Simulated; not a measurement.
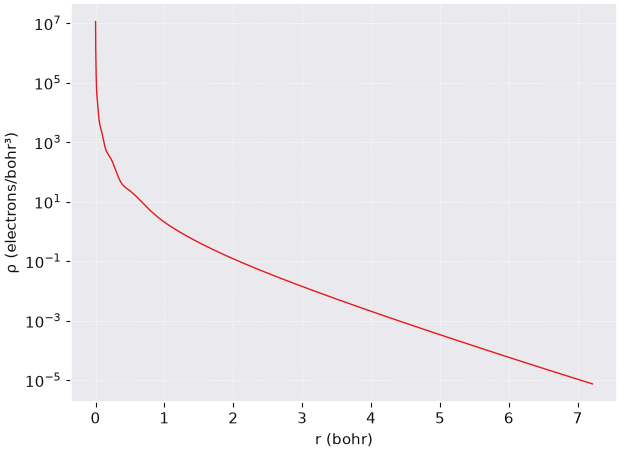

A free Rg atom; electrons: [Rn] 5f14 6d10 7s1. Computed with the in-house radial solver: Dirac Kohn-Sham, BLYP, spin-unpolarised, spherical densities, finite nucleus.

The plot shows the electron density ρ(r) on a logarithmic scale.

**Read the plot.**

The density falls from 1.1×10⁷ electrons/bohr³ at the inner end (r = 0.00045 bohr) to 0.001 at r = 4.40 bohr, a common measure of the size of an atom or ion. The steps in the slope mark the shells; the radial density has its minima at 0.014, 0.055, 0.16 and 0.42 bohr.

The run behind this needed 0.28 s of wall time on one thread of Arm Neoverse N1. The host was shared with other jobs, which can slow a run.
